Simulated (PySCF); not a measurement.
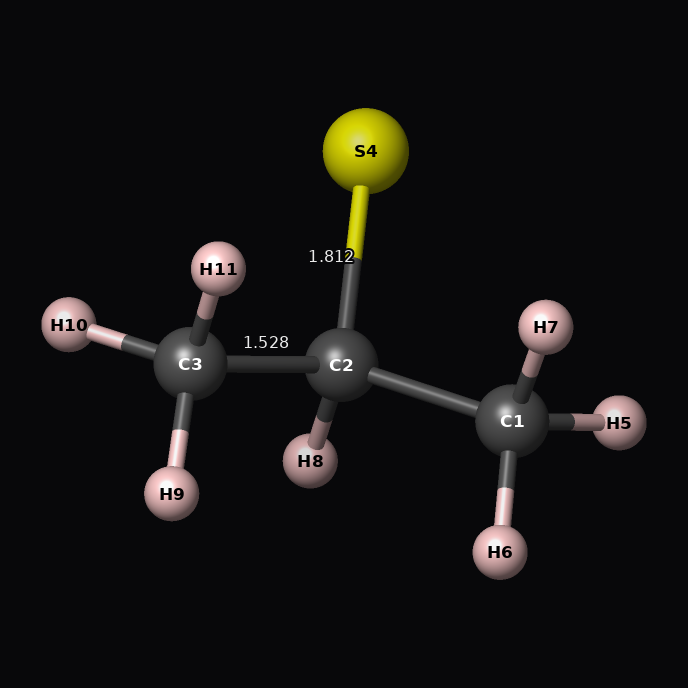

The numbers beside the sticks are distances in Å. Sticks don't show bond order. State: charge −1, singlet. Computed geometry: GFN2-xTB optimisation. No frequency run is at hand to confirm it as a minimum.

**Assign a bond order to each marked bond.**

C2–C3 single; C2–S4 single. This is one Lewis structure.

**Give the structure as SMILES.**

CC(C)[S-]

Timing: the TDDFT wB97X-D/def2-SVPD run behind this (11 atoms in its input) took 20 s on one thread (processor not recorded).
